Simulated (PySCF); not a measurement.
**Run report: RuNHO$_{3}$ (charge +1), geometry relaxation**

- system: RuNHO$_{3}$, charge +1, multiplicity 2
- method: PBE0-D3(BJ)/def2-SVP geometry optimisation, gas phase (PySCF 2.14.0)

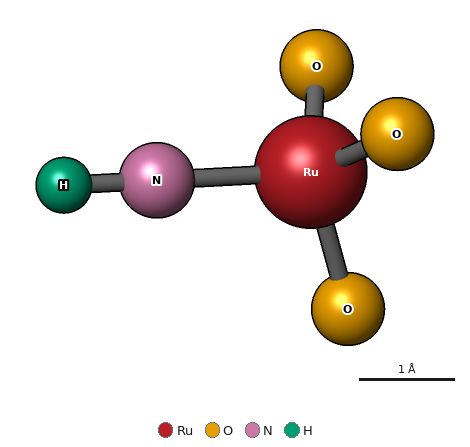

*The starting structure (ball-and-stick view, seen at a tilt). Sticks mark near contacts.*

## Input file
```
{"job": {"xc": "PBE0", "basis": "def2-SVP", "d3": "d3bj", "grid": 1, "kind": "geom"}, "charge": 1, "multiplicity": 2}
Ru     0.234396     0.414878     0.148685
O      0.181790     0.398152     1.746180
O      1.740610     0.364053    -0.383934
O     -0.550442     1.674194    -0.445188
N     -0.557842    -0.997500    -0.409285
H     -1.036375    -1.850230    -0.745831
```

The first line tells a small driver script what to run in PySCF; the rest is the geometry in Å.

Run on 1 CPU thread, shared host.

Launched with:
```bash
OMP_NUM_THREADS=1 python <driver script> task.json out
```

## Log
```
step   0  E = -374.84781623  max force = 0.084303
step   1  E = -374.86151179  max force = 0.042456
step   2  E = -374.86695950  max force = 0.013699
step   3  E = -374.86756902  max force = 0.005055
step   4  E = -374.86768450  max force = 0.002412
step   5  E = -374.86769913  max force = 0.000792
step   6  E = -374.86770404  max force = 0.000175
optimisation converged
```

## Trajectory as extended XYZ (Å, eV, eV/Å), 7 frames, from step=0 to step=6
```
6
Properties=species:S:1:pos:R:3:forces:R:3 step=0 energy=-10200.12863
Ru    0.2344    0.4149    0.1487   -1.4150  -0.1553   0.4054
O     0.1818    0.3982    1.7462   -0.1029   0.3182   3.6065
O     1.7406    0.3640   -0.3839    4.3350  -0.3202  -1.6400
O    -0.5504    1.6742   -0.4452   -1.6722   3.0344  -1.0681
N    -0.5578   -0.9975   -0.4093   -1.0981  -2.9574  -1.3668
H    -1.0364   -1.8502   -0.7458   -0.0468   0.0804   0.0631
6
Properties=species:S:1:pos:R:3:forces:R:3 step=1 energy=-10200.50130
Ru    0.2225    0.4180    0.1558   -0.4235   1.4217   0.9617
O     0.1849    0.4679    1.8495   -0.0027  -0.2417  -2.1832
O     1.8502    0.3397   -0.4352   -1.0943  -0.1732   0.2656
O    -0.5785    1.7927   -0.4284    0.9359  -1.8746   0.6475
N    -0.5311   -1.1031   -0.4801    0.8068   1.0403   0.3345
H    -1.1273   -1.8993   -0.7441   -0.2223  -0.1725  -0.0262
6
Properties=species:S:1:pos:R:3:forces:R:3 step=2 energy=-10200.64954
Ru    0.2267    0.4266    0.1589    0.1740  -0.4651  -0.3417
O     0.1878    0.4466    1.8100   -0.0499  -0.0319  -0.1599
O     1.8331    0.3151   -0.4453   -0.4408  -0.0257   0.1339
O    -0.5653    1.7519   -0.4286    0.0268  -0.1632   0.0659
N    -0.4914   -1.0889   -0.4869    0.2333   0.7044   0.3320
H    -1.1734   -1.8398   -0.6954    0.0566  -0.0186  -0.0303
6
Properties=species:S:1:pos:R:3:forces:R:3 step=3 energy=-10200.66613
Ru    0.2166    0.4292    0.1646   -0.2600  -0.0278   0.0769
O     0.1638    0.4404    1.8097    0.0369  -0.0078   0.1514
O     1.8049    0.3147   -0.4352    0.2236  -0.0289  -0.0917
O    -0.5860    1.7426   -0.4183   -0.0421   0.1378  -0.0774
N    -0.4936   -1.0575   -0.4687    0.0215  -0.1521  -0.0980
H    -1.0903   -1.8604   -0.7401    0.0201   0.0788   0.0387
6
Properties=species:S:1:pos:R:3:forces:R:3 step=4 energy=-10200.66927
Ru    0.2151    0.4271    0.1643   -0.1240  -0.0074   0.0343
O     0.1688    0.4372    1.8121    0.0052  -0.0096  -0.0003
O     1.8094    0.3102   -0.4389    0.0915  -0.0119  -0.0371
O    -0.5829    1.7452   -0.4218    0.0040  -0.0015  -0.0045
N    -0.4848   -1.0628   -0.4757    0.0176   0.0329   0.0121
H    -1.1100   -1.8478   -0.7283    0.0058  -0.0025  -0.0046
6
Properties=species:S:1:pos:R:3:forces:R:3 step=5 energy=-10200.66967
Ru    0.2104    0.4279    0.1674   -0.0384  -0.0340  -0.0085
O     0.1662    0.4343    1.8152   -0.0061  -0.0011  -0.0039
O     1.8084    0.3105   -0.4373    0.0274  -0.0021  -0.0100
O    -0.5856    1.7465   -0.4200   -0.0024  -0.0013   0.0080
N    -0.4829   -1.0612   -0.4766    0.0196   0.0407   0.0175
H    -1.1012   -1.8490   -0.7369   -0.0002  -0.0022  -0.0032
6
Properties=species:S:1:pos:R:3:forces:R:3 step=6 energy=-10200.66980
Ru    0.2077    0.4271    0.1696    0.0059   0.0090   0.0009
O     0.1627    0.4303    1.8173   -0.0039  -0.0058  -0.0071
O     1.8085    0.3105   -0.4356    0.0035   0.0046   0.0021
O    -0.5880    1.7466   -0.4159   -0.0006  -0.0045   0.0046
N    -0.4798   -1.0593   -0.4779   -0.0059  -0.0041   0.0024
H    -1.0959   -1.8463   -0.7457    0.0010   0.0008  -0.0029
```

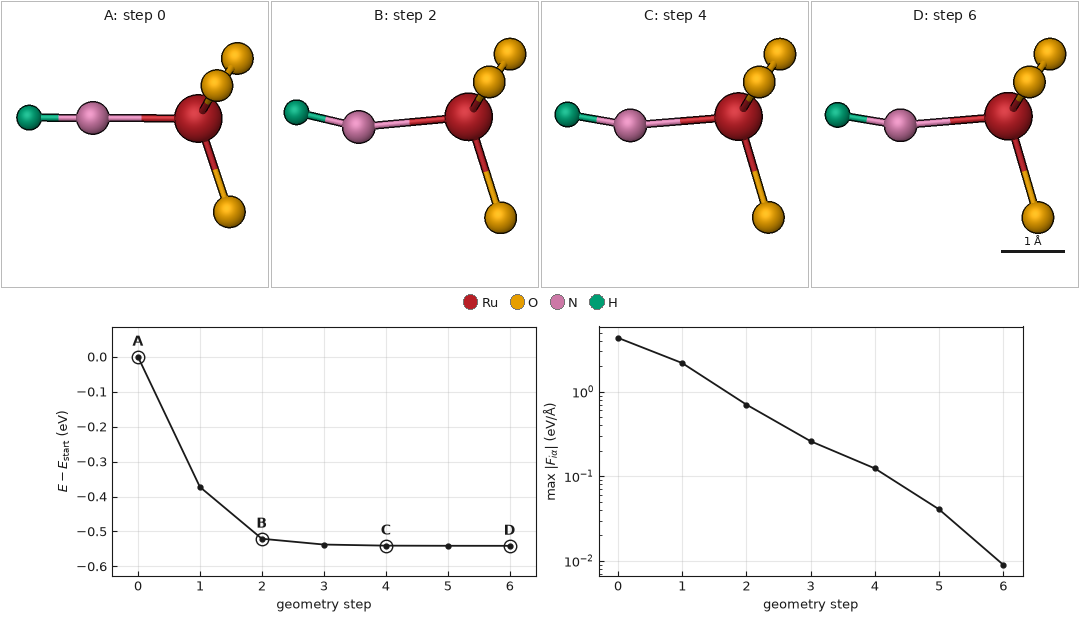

*Frames of the relaxation (ball-and-stick view, seen on its broad side) above the curves, on which the letters mark them (steps are counted from 0).*

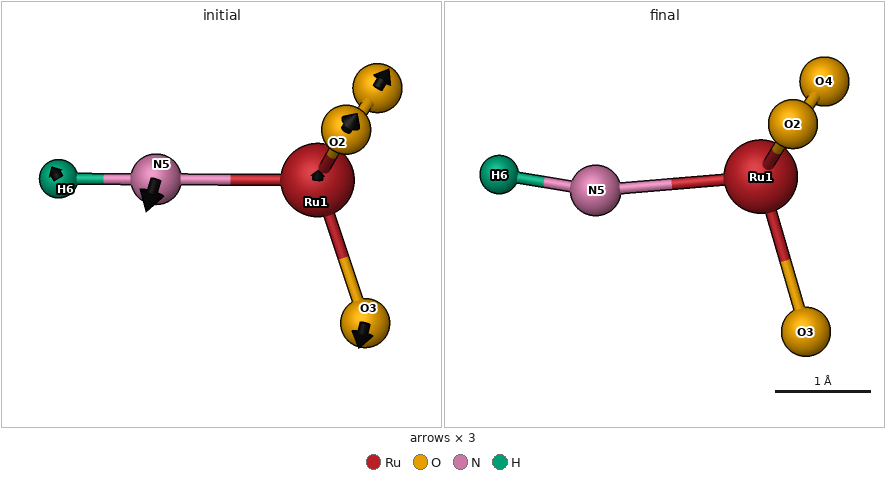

*Before (left) and after (right) the relaxation, at one scale (ball-and-stick view, seen on its broad side). The black arrows give the displacements, magnified 3 times.*

The atom that moves furthest after the best rigid fit is N5 (0.13 Å). By element the largest moves are N 0.13 Å, O 0.10 Å, H 0.05 Å, Ru 0.04 Å. Among the contacts that change: Ru1–O3 1.598 → 1.715 Å, Ru1–O2 1.598 → 1.648 Å, Ru1–N5 1.713 → 1.761 Å. Among the angles that change: Ru1–N5–H6 180.0° → 165.8°, O3–Ru1–N5 107.5° → 100.2°, O2–Ru1–N5 107.6° → 111.0°. Over 6 geometry steps the energy falls by 0.541 eV. The largest force component goes from 4.3 to 0.009 eV/Å. (Atoms are counted from 1 in the order of the input.)

## Key numbers

```tsv
quantity	value
outcome	converged
total energy	−374.867704 hartree
⟨S²⟩	1.066
point group	Cs
wall time	1.7 min
peak memory	0.43 GiB
```

## Notes

⟨S²⟩ is 1.07 against 0.75 for a pure state: the solution is spin-contaminated.

Hardware: one thread of Intel Xeon Platinum 8375C. The machine was shared with other jobs.
